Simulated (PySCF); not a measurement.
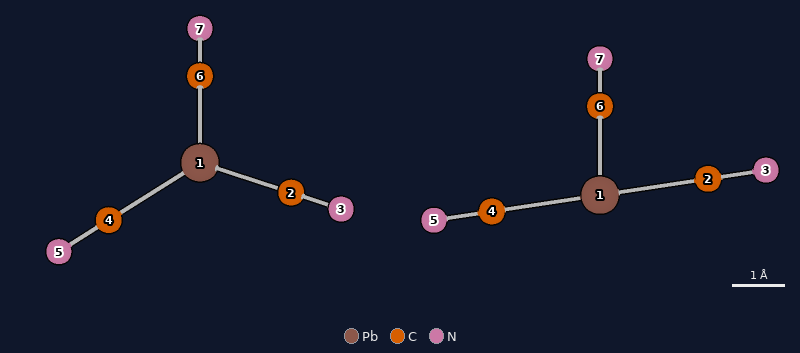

Two geometries of PbC3N3 (charge +1), drawn at one scale. One is the start of a relaxation, the other its converged end. The picture is a ball-and-stick view, seen from a free direction.

These are results of PySCF, RKS r2SCAN, Pb def2-SVP with ECP60, C def2-SVP, N def2-SVP; non-relativistic Hamiltonian with scalar-relativistic core potentials; density fitting, not measurements. Settings: symmetry kept (C2v).

Which of the two is the end point?

Answer. The left one is the relaxed one. The energy falls by 1.043 eV in 17 geometry steps. Largest force component: 1.8 eV/Å at the start, 0.005 eV/Å at the end. The largest moves after the best rigid fit, 1.00 Å, are those of N3 and N5. Largest moves by element: N 1.00 Å, Pb 0.80 Å, C 0.74 Å. Among the contacts that change: Pb1–C2 2.185 → 2.132 Å. Bond angles that change, for instance: C2–Pb1–C4 180.0° → 119.7°, C2–Pb1–C6 90.0° → 120.1°. The run took 85 s on 2 threads of Arm Neoverse V2 (shared host), peak memory 0.72 GiB.
